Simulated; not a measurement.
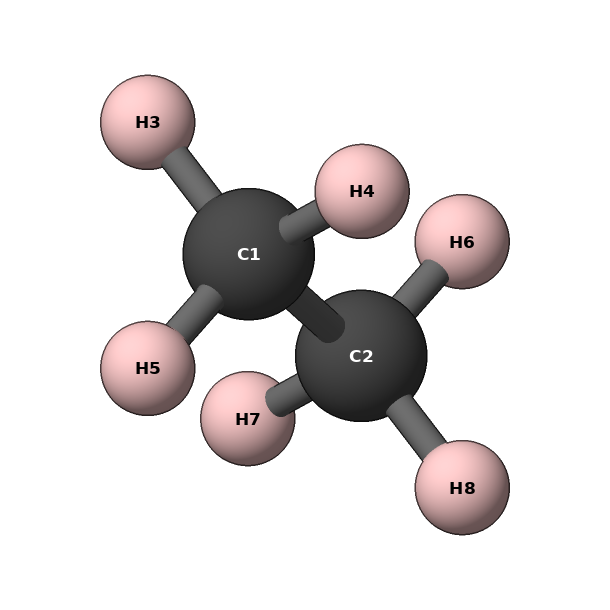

The questions are on Mulliken charges. The computed structure is the end point of a PBE0-D4/def2-TZVP optimisation. Method: RKS PBE0-D4/def2-TZVP.

List the Mulliken charges.

```tsv
atom	value (e)
C1	−0.35
C2	−0.35
H3	0.12
H4	0.12
H5	0.12
H6	0.12
H7	0.12
H8	0.12
```

Mulliken values depend strongly on the basis set and can even reverse the polarity of a bond.

Time and hardware: the PBE0-D4/def2-TZVP vibrational analysis behind this (8 atoms in its input) needed 29 s on 8 threads of virtual AMD Turin. The host was shared, so the time is rough. The program was a development build.
